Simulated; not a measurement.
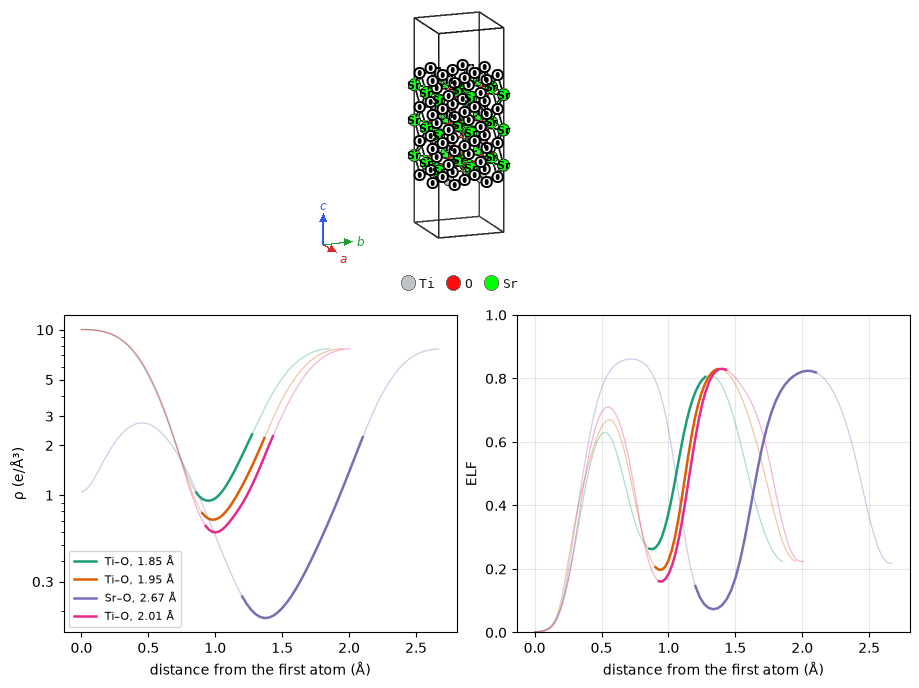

Sr3Ti4O11 (slab). Valence pseudo-density and electron localisation function along straight lines between neighbouring atoms. Thin, pale parts lie inside the atomic spheres. The structure is drawn too.

Computed without spin polarisation.

Level of theory: DFT PBE, scalar-relativistic, plane waves, PAW.

Core electrons are frozen (PAW), and the valence fields are smoothed inside the atomic spheres.

> What can be read from the curves?

Ti–O (1.85 Å): ρ at the midpoint is about 0.93 e/Å³; the ELF peaks at about 0.80 in the valence shell of O, 0.5 Å from its nucleus, and is about 0.30 at the midpoint: no localised pair shows between them.
Ti–O (1.95 Å): ρ at the midpoint is about 0.71 e/Å³; the ELF peaks at about 0.85 in the valence shell of O, 0.6 Å from its nucleus, and is about 0.20 at the midpoint; no shared electron pair shows on this line.
Sr–O (2.67 Å): ρ at the midpoint is about 0.18 e/Å³; the ELF is about 0.05 at the midpoint (a largely ionic contact).
Ti–O (2.01 Å): ρ at the midpoint is about 0.6 e/Å³; the ELF peaks at about 0.85 in the valence shell of O, 0.6 Å from its nucleus, and is about 0.20 at the midpoint (no localised pair shows between them).

The PBE relaxation behind this (72 atoms in its input) took 2.5 min on 8 threads of Intel Xeon 6975P-C (Granite Rapids), with a peak memory of 14 GiB. The command was `dft run input.yaml --threads 8 --pin off --max-ram 40960MiB --backend cpu --events-out ev --progress --plain --runs-dir out`. The host was shared, so the time is rough. The program was a development build.
